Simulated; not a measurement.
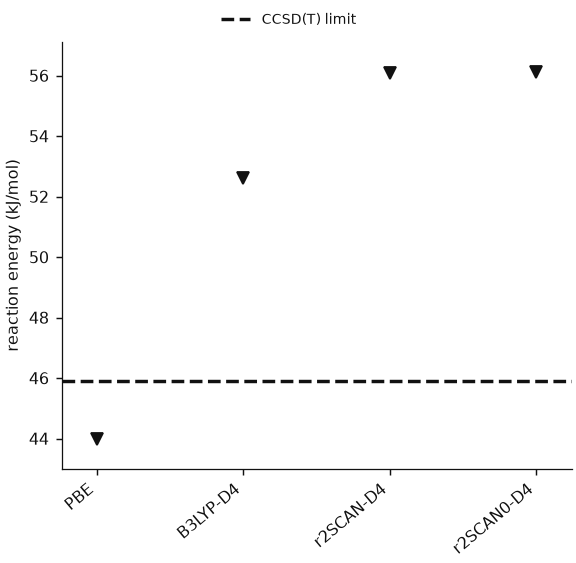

Electronic reaction energy of SiHOCl₃ (O[Si](Cl)(Cl)Cl) + H₂Te ([TeH2]) → SiHTeCl₃ (Cl[Si](Cl)(Cl)[TeH]) + H₂O (O) (SMILES in brackets) at several levels (functionals in def2-TZVPP unless a basis is named), isolated molecules at PBE0-D4 triple-zeta geometries, minima by their frequencies, no zero-point or thermal terms. The line is frozen-core CCSD(T) at the basis limit (MP2 extrapolated from triple and quadruple zeta, plus CCSD(T) less MP2 in a smaller set). No dispersion term is added to PBE. Core potentials past Kr. The limit lies 13.2 kJ/mol from CCSD(T)/def2-TZVPP, so the line itself is uncertain by a part of that.

Q: What do zero-point energy and temperature add?

A: Zero-point change 7.0 kJ/mol; at 298.15 K and 1 bar the CCSD(T) limit plus thermal terms gives an enthalpy of reaction of 55.6 and a free energy of 55.8 kJ/mol (harmonic PBE0-D4 modes, ideal gas).

Q: Give the values.

A:
| level | kJ/mol | less CCSD(T) limit |
| --- | --- | --- |
| PBE | 44.0 | −1.9 |
| B3LYP-D4 | 52.6 | 6.7 |
| r2SCAN-D4 | 56.1 | 10.2 |
| r2SCAN0-D4 | 56.1 | 10.2 |
| CCSD(T) limit | 45.9 | 0.0 |

Note: outer-core shells are correlated without core-valence functions, which makes the correlated values less sure; spin-orbit coupling is left out, and with Te it can shift these values.
